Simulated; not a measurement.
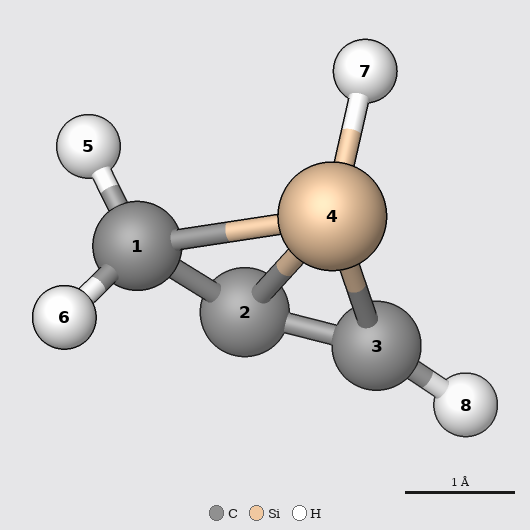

Numbered structure. The geometry was computed by an optimisation with PBE0-D4/def2-TZVP. No frequency run is at hand to confirm it as a minimum.

### Which bond is the longest?

C2–Si4, 2.097 Å.

### What is the dihedral angle C1–C2–C3–Si4?

12° in size, that is syn (eclipsed).

Cost: the PBE0-D4/def2-TZVP run behind this (8 atoms in its input) took 26 s of wall time on 2 threads of AMD EPYC 7B13. The host was shared with other jobs. The program was a development build.
